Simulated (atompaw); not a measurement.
**A PAW (atompaw) potential for Sb, from input to tests**

Aim: build the potential from the settings below, then test how well it stands in for the atom: scattering, ghost states and the plane-wave cutoff that it needs.

The numbers are computed with atompaw 4.2.0.5 (PBE, scalar-relativistic, spin-unpolarised reference atom).

### Step 1. Settings

Typed settings, in words:

| Property | Result |
| --- | --- |
| element | antimony (Sb, Z = 51) |
| type | PAW |
| frozen core | [Ar] 3d10 |
| valence charge | 23 |
| reference configuration | 4s2 4p6 4d10 5s1.75 5p3.25 |
| partial waves | 4s (bound): rc 1.45 bohr; 5s (bound): rc 1.05 bohr; 4p (bound): rc 1.35 bohr; 5p (bound): rc 1.45 bohr; 4d (bound): rc 1.40 bohr; 4d channel at -0.4 Ry: rc 1.40 bohr; 4f channel at 0.45 Ry: rc 1.60 bohr; 4f channel at 2.6 Ry: rc 1.60 bohr |
| local potential | bessel scheme, radius 1.20 bohr |
| core correction | smooth core density matched at 1.00 bohr |
| augmentation charge | sinc compensation charge, radius 1.30 bohr; PAW radius 1.60 bohr; waves and projectors: custom polynom2 7 10 vanderbiltortho |

The nodes and maxima of the atom's own shells, from an earlier all-electron run, set the scale for the radii.

All-electron outer shells of the reference configuration (PBE, scalar-relativistic, ld1.x):

| shell | level (eV) | outermost node (bohr) | outermost maximum (bohr) |
| --- | --- | --- | --- |
| 3p | -750.77 | 0.13 | 0.29 |
| 3d | -516.24 | – | 0.24 |
| 4s | -149.21 | 0.39 | 0.73 |
| 4p | -102.16 | 0.39 | 0.76 |
| 4d | -33.86 | 0.38 | 0.84 |
| 5s | -13.04 | 0.95 | 1.90 |
| 5p | -4.98 | 1.04 | 2.32 |

### Step 2. Generation

File Sb.input:

```
Sb 51
GGA-PBE scalarrelativistic loggrid 1500 logderivrange -13 5 451
5 5 4 0 0 0
5 0 1.75
5 1 3.25
0 0 0
c
c
c
v
v
c
c
v
v
c
v
3
1.60 1.30 1.20 1.00
n
n
y
-0.4
n
y
0.45
y
2.6
n
custom polynom2 7 10 vanderbiltortho sinc
bessel
1.45
1.05
1.35
1.45
1.40
1.40
1.60
1.60
PWSCFOUT
UPFDX 0.0125d0 UPFXMIN -7.d0 UPFZMESH 51.d0
END
```

Started as:

```sh
$ atompaw < Sb.input > Sb.log
```

What the program wrote to the file Sb (summary file):

```text
 Completed calculations for Sb (AE)

 Exchange-correlation type: GGA, Perdew-Burke-Ernzerhof

 Radial integration grid is logarithmic 
 r0 =   1.7079462E-04 h =   8.7105254E-03   n =      1500 rmax =   8.0000000E+01

 Scalar relativistic calculation

 AEatom converged in  30 iterations
   nz     =  51.00
   delta  =       4.859800949576E-16

 All Electron Orbital energies:         
  n  l      occupancy      energy
  1  0      2.0000000E+00 -2.2274633E+03
  2  0      2.0000000E+00 -3.3897692E+02
  3  0      2.0000000E+00 -6.6479931E+01
  4  0      2.0000000E+00 -1.0966629E+01
  5  0      1.7500000E+00 -9.5812133E-01
  2  1      6.0000000E+00 -3.0431118E+02
  3  1      6.0000000E+00 -5.5180835E+01
  4  1      6.0000000E+00 -7.5085729E+00
  5  1      3.2500000E+00 -3.6580162E-01
  3  2      1.0000000E+01 -3.7943209E+01
  4  2      1.0000000E+01 -2.4890077E+00

 Total energy
   Total                    :   -12962.75420284326538

 ---
 Completed calculations for Sb (SC)

 Exchange-correlation type: GGA, Perdew-Burke-Ernzerhof

 Radial integration grid is logarithmic 
 r0 =   1.7079462E-04 h =   8.7105254E-03   n =      1500 rmax =   8.0000000E+01

 Scalar relativistic calculation

 SCatom converged in   4 iterations
   nz     =  51.00
   delta  =       4.774337957523E-15

 Valence Electron Orbital energies:         
  n  l      occupancy      energy
   4  0      2.0000000E+00 -1.0966629E+01
   5  0      1.7500000E+00 -9.5812133E-01
   4  1      6.0000000E+00 -7.5085729E+00
   5  1      3.2500000E+00 -3.6580162E-01
   4  2      1.0000000E+01 -2.4890077E+00

 Total energy
   Total                    :   -12962.75420289469184
   Valence                  :     -772.89350597151429

 PAW parameters: 
       lmax =            3
         rc =    1.6014287833354279     
        irc =         1051
   rc_shape =    1.3106595429868755     
    rc_vloc =    1.2013108847458298     
    rc_core =    1.0004639013076784     
   Vloc: truncated form - Vps(r)=A.sin(qr)/r for r<rc
   Projector type: improved polynomial pseudization + Vanderbilt ortho.
   Sinc^2 compensation charge shape zeroed at   1.3107E+00

 Number of basis functions     8
 No.   n  nodes  l      Energy         Cp coeff         Occ
  1    4    3    0   -0.1096663E+02 -0.6879690E+00  0.2000000E+01
  2    5    4    0   -0.9581213E+00  0.2542399E+01  0.1750000E+01
  3    4    2    1   -0.7508573E+01 -0.1094389E+02  0.6000000E+01
  4    5    3    1   -0.3658016E+00  0.1670323E+03  0.3250000E+01
  5    4    1    2   -0.2489008E+01 -0.1459672E+02  0.1000000E+02
  6  999    2    2   -0.4000000E+00 -0.4354883E+01  0.0000000E+00
  7  999    0    3    0.4500000E+00 -0.4587965E+02  0.0000000E+00
  8  999    1    3    0.2600000E+01 -0.1198509E+02  0.0000000E+00

 Eigenvalues of overlap operator (in the basis of projectors):
    1        1.30256119E+00
    2        1.32978264E+00
    3        1.46219559E+00
    4        1.67878731E+00
    5        9.81897519E+00
    6        6.19944786E+02
    7        5.04836017E+03
    8        3.52861336E+06

 Orbital leakage outside PAW augmentation regions
   orb  is_core?  %out_of_sphere
   1 0    T           0.00
   2 0    T           0.00
   3 0    T           0.00
   4 0    F           0.78
   5 0    F          79.80
   2 1    T           0.00
   3 1    T           0.00
   4 1    F           1.95
   5 1    F          91.75
   3 2    T           0.00
   4 2    F           9.66

 Summary of PAW energies
   Total valence energy     :   -772.89351035379013
   Smooth energy            :    141.14918146667011
   One center               :   -914.04269182046028
   Smooth kinetic           :     64.91739726415200
   Vloc energy              :     16.03730191003025
   Smooth exch-corr         :    -17.18782939141849
   One-center xc            :   -322.98583150189091
```

Wall time 2.8 s (1 thread of AMD EPYC 9R45, shared host).

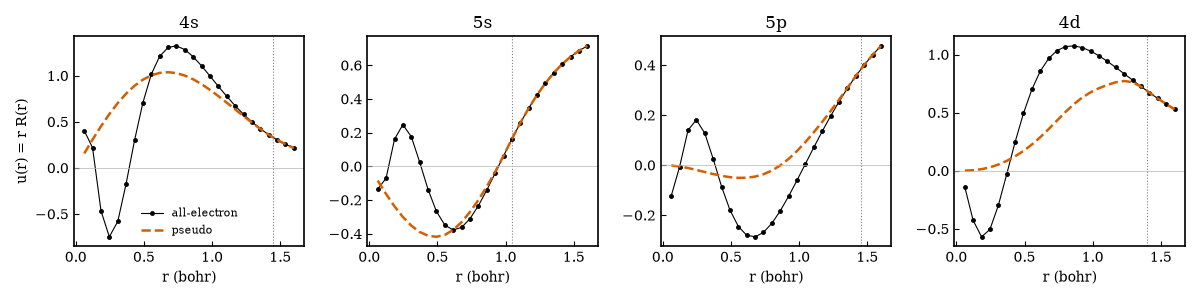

All-electron and pseudo partial waves (4s, 5s, 5p, 4d), with the matching radii dotted. The curves join 26 sampled radii, too few to resolve the innermost nodes.

### Step 3. Logarithmic derivatives

Taken from the files of the generation run. The phase is arctan(r·u′/u) with u = r·R, unwrapped, with energies in Ry. A pole is an energy at which the radial function vanishes at the test radius. The pseudo phase is shifted by a multiple of π to meet the all-electron one at the reference energy. Levels narrower than the energy grid can be missing from the poles. The last column is the largest difference on the grid between −1 and +1 Ry.

| channel | radius (bohr) | reference (Ry) | poles AE | poles PS | window around the reference with phases within 0.05 rad (Ry) | largest difference near zero (rad) |
| --- | --- | --- | --- | --- | --- | --- |
| s | 1.60 | -0.96 | -10.70 | -10.70 | the whole range | 0.007 |
| p | 1.60 | -0.37 | -7.04 | -7.04, 3.07 | below 1.4 | 0.012 |
| d | 1.60 | -2.49 | -1.38 | -1.38 | the whole range | 0.000 |
| f | 1.60 | 0.45 | 4.88 | 4.92 | the whole range | 0.000 |

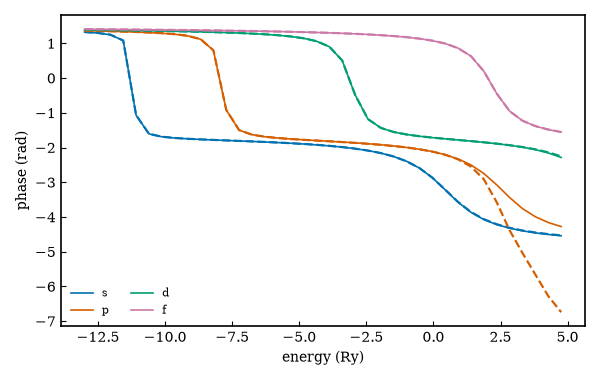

All-electron (solid) and pseudo (dashed) phases against energy.

### Step 4. Plane-wave convergence, by spherical Bessel functions

A separate test, outside the generator: the pseudo-atom's Hamiltonian at the reference potential is diagonalised in spherical Bessel functions j_l(qr) that vanish at 20 bohr, with q² up to the cutoff.

All-electron valence levels (Ry): 4s -10.9666, 5s -0.9581, 4p -7.5086, 5p -0.3658, 4d -2.4890. The lowest levels of each channel (Ry) by cutoff; the last column sums, over occupied levels, occupation times the distance from the level at 400 Ry. A positive value at high cutoff is not a bound level.

```tsv
cutoff (Ry)	s #1	s #2	p #1	p #2	d #1	f #1	Σ f·Δε (mRy)
8	-10.2311	-0.6703	-4.7813	-0.2360	-0.1614	0.1094	42023.8
25	-10.9658	-0.9532	-7.4485	-0.3647	-2.4444	0.1093	807.0
50	-10.9663	-0.9566	-7.4959	-0.3654	-2.4704	0.1093	253.7
100	-10.9664	-0.9572	-7.5007	-0.3655	-2.4751	0.1093	175.7
180	-10.9665	-0.9574	-7.5058	-0.3657	-2.4815	0.1093	80.1
400	-10.9666	-0.9580	-7.5083	-0.3658	-2.4879	0.1093	0.0
```

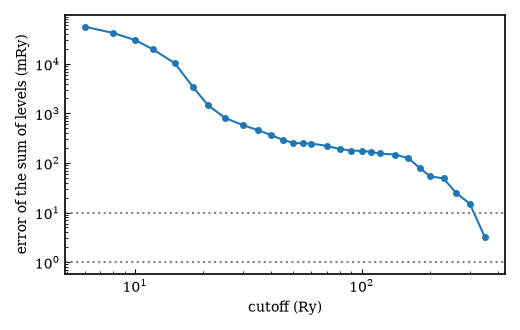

Occupation-weighted error of the valence levels against the cutoff; the dotted lines mark 10 and 1 mRy.

The sum stays within 10 mRy only somewhere over 300 Ry and within 1 mRy only somewhere over 300 Ry. The sum leaves out empty levels, which can need more. Ghost test: no level below the all-electron spectrum of its channel (s, p, d, f tested).

### Step 5. Results

| quantity | value |
| --- | --- |
| cutoffs for 10 and 1 mRy, occupied levels | over 300 Ry and over 300 Ry |
| bound ghosts | none found |
| largest phase difference near zero energy, channels read | 0.012 rad |
| lowest eigenvalue of the overlap (Bessel basis) | 0.400 (s) |
| share of valence orbitals outside the PAW sphere | 4s 1 %, 5s 80 %, 4p 2 %, 5p 92 %, 4d 10 % |
| UPF file | written |

What this shows: The potential is very hard: the looser tolerance needs over 300 Ry. The slowest occupied level is 4d: taken alone it needs over 300 Ry to come within 1 mRy, against 260 Ry for 4p. No bound ghost shows below the valence levels. Near zero energy the phases of the channels with partial waves agree within 0.012 rad.
